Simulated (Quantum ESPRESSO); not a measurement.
# MoSeS: electron bands

A single layer of MoSeS with a hexagonal cell, 3.2 Å from its lowest to its highest nuclei, a = 3.252 Å in the plane. The plot shows bands computed with PBE in Quantum ESPRESSO (a plane-wave cutoff of 1415 eV). Dots are the computed points. Zero is the top of the valence band.

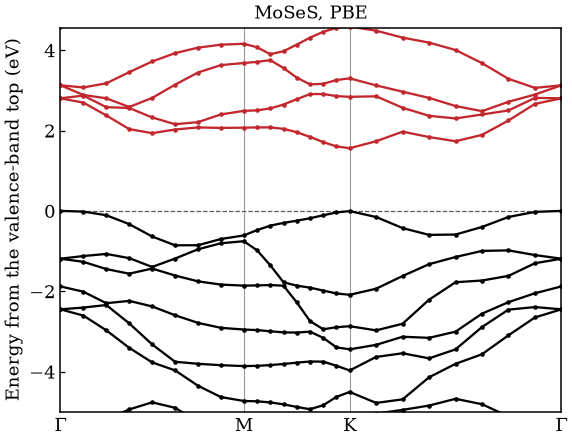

On the lines shown, the highest filled state is at Γ, the lowest empty one at K. The gap is 1.56 eV, only 6 meV less than the smallest vertical one. Another maximum, at K, lies only 6 meV lower. PBE as a rule gives too small a gap, so the measured one is probably larger. The run leaves out spin–orbit coupling, which splits some of these bands by up to a few tenths of an eV.

```
point  highest filled (eV)  lowest empty (eV)  difference (eV)
    Γ                 0.00               2.80             2.80
    M                −0.61               2.07             2.68
    K                −0.01               1.56             1.57
```

Wall times in the study that this comes from, which may hold more runs than are used here (Quantum ESPRESSO's pw.x, PBE, MoSeS, 3 atoms, cutoff 104 Ry), all on 8 MPI ranks of Intel Xeon 6975P-C (Granite Rapids), shared host:

| run | k-mesh | wall time |
| --- | --- | --- |
| SCF | 12×12×1 | 18 s |
| bands at fixed density | – | 6.5 s |

Each time is that of one step. Some steps read the files of earlier runs, which need not all be listed here.

[This study's Quantum ESPRESSO runs used version 7.5.]
